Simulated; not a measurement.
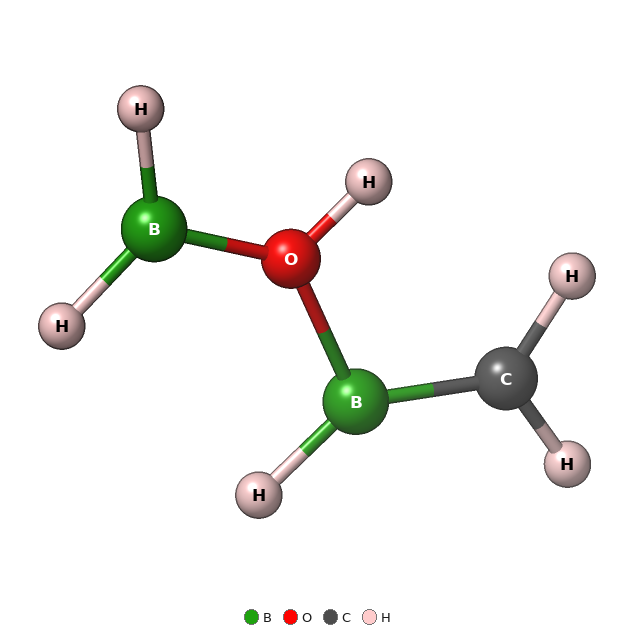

A ball-and-stick model of a molecule. Every bond is drawn as one stick, whatever its order.

Description:

Formula CH₆B₂O. This geometry has Cs symmetry. All atoms lie on one plane. Coordination: 2 B trigonal planar; 1 O trigonal planar; 1 C trigonal planar.

More results for the same structure follow; atom numbers are the same in all pictures, views and colours differ. The geometry was computed by an optimisation with PBE0-D4/def2-TZVP. No frequency run is at hand to confirm it as a minimum.

### Shape

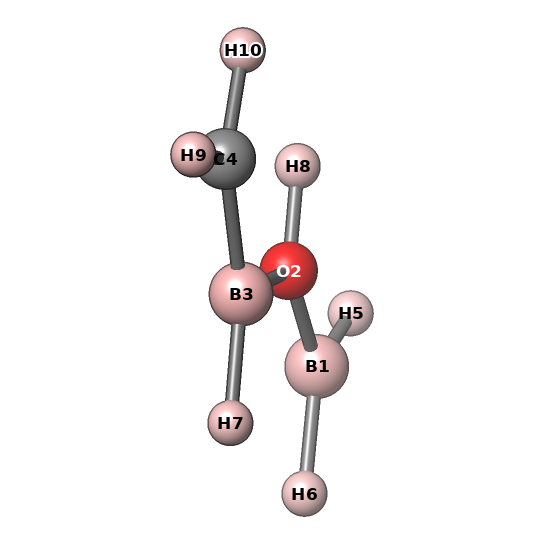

O2 lies behind B3. The molecule seen a little off the B3–O2 bond, B3 in front. Depth is shown by fading: the farther an atom, the more it takes the colour of the background. No frequency run is at hand to confirm it as a minimum.

Question: What is the torsion angle C4–B3–O2–B1? The sign is positive where the front bond must turn clockwise to cover the back bond.

Answer: 180°, antiperiplanar (anti).

### Charges

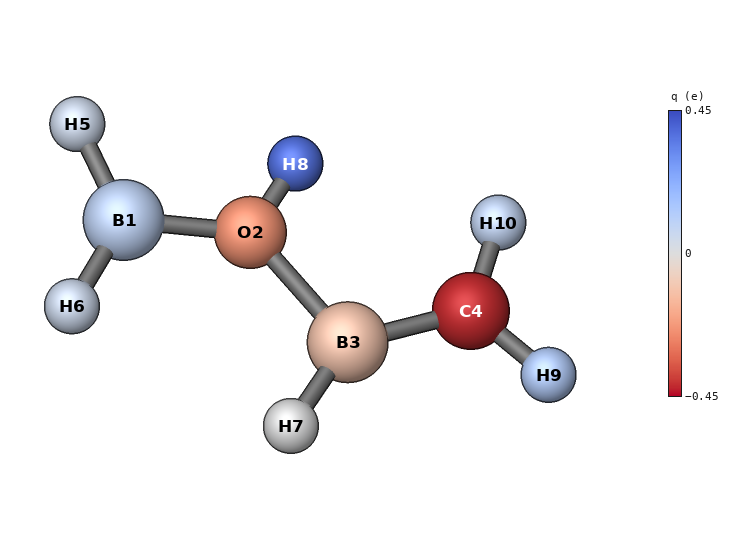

Atoms are coloured by their Mulliken charges. No frequency run is at hand to confirm it as a minimum. Properties computed with RKS PBE0-D4/def2-TZVP.

List the Mulliken charges.

```tsv
atom	value (e)
B1	0.09
O2	−0.23
B3	−0.11
C4	−0.41
H5	0.05
H6	0.05
H7	0.00
H8	0.37
H9	0.12
H10	0.08
```

### Electronic properties

No frequency run is at hand to confirm it as a minimum. Properties computed with RKS PBE0-D4/def2-TZVPP.

Question: Estimate the HOMO energy (Kohn–Sham orbital).

Answer: −5.49 eV.

Question: Estimate the dispersion correction.

Answer: −11.2 kJ/mol.

Question: What is the LUMO energy (Kohn–Sham orbital)?

Answer: −1.86 eV.

### Dipole moment

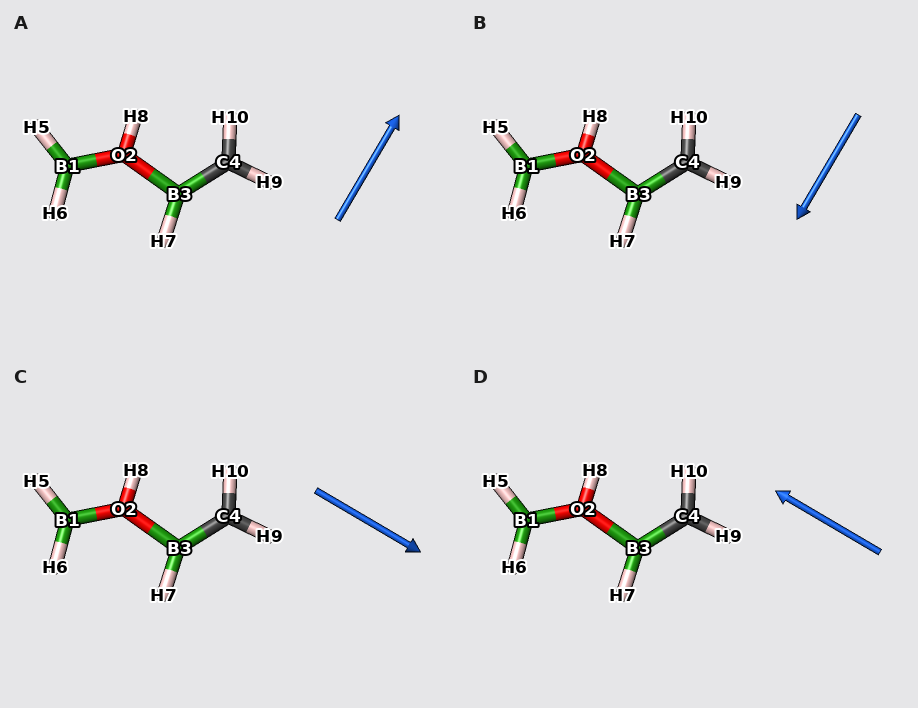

The same molecule four times, each with an arrow. No frequency run is at hand to confirm it as a minimum. Method: RKS PBE0-D4/def2-TZVP.

Question: Which arrow points along the dipole moment, from the negative to the positive end?

Answer: D. The dipole moment is 4.45 D; it points from the side of H9 to the side of H5 (the outermost atoms at the two ends).

Mulliken values depend strongly on the basis set and can even reverse the polarity of a bond.

Wall-clock times with 10 atoms in the input: PBE0-D4/def2-TZVPP, 2.5 s; PBE0-D4/def2-TZVP, 27 s. They ran on 2 threads of Arm Neoverse V1. Launch command: `dft run in.yaml --threads 2 --pin off --events-out ev --progress --plain --max-ram 4352MiB`. The times give a sense of scale, and aren't a controlled comparison. The hosts were shared with other jobs. The program was a development build.
